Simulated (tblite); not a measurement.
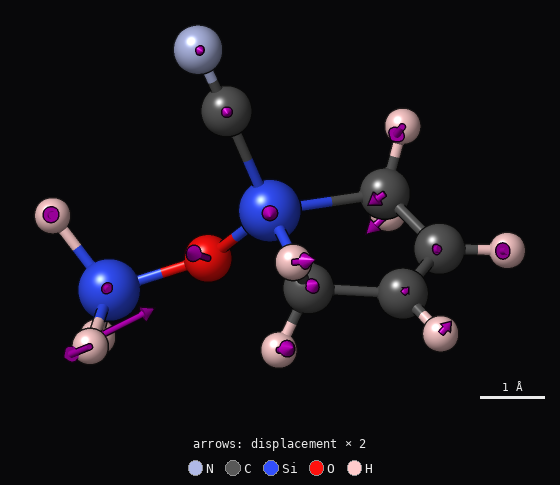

This is a relaxation of C5H9NOSi2. The starting structure is drawn; purple arrows show the displacements, 2 times their true length. The two geometries are superimposed by the best rigid fit.

Style: ball-and-stick. Shown at a tilt.

The calculation used tblite, GFN2-xTB geometry optimisation, gas phase. 

Question: Atoms of which element are displaced furthest, and by how much?

Answer: Hydrogen: up to 0.54 Å, against 0.38 Å for oxygen.

Question: Describe the change and its energy.

Answer: An H atom moves most after the best rigid fit: 0.54 Å. By element the largest moves are H 0.54 Å, O 0.38 Å, C 0.18 Å, Si 0.18 Å, N 0.08 Å. Some distances before and after: C–Si 1.950 → 1.902 Å, O–Si 1.654 → 1.616 Å, H–Si 1.491 → 1.462 Å, C–C 1.338 → 1.322 Å. Among the angles between lasting bonds that change: Si–O–Si 138.8° → 162.8°, C–Si–O 116.2° → 107.4°, O–Si–H 109.7° → 103.7°. Over 69 geometry steps the energy falls by 25.3 kJ/mol.

Run time: the GFN2-xTB geometry optimisation behind this (18 atoms in its input) took 0.53 s on one thread of Arm Neoverse V2, with a peak memory of 0.18 GiB. The host was shared with other jobs.
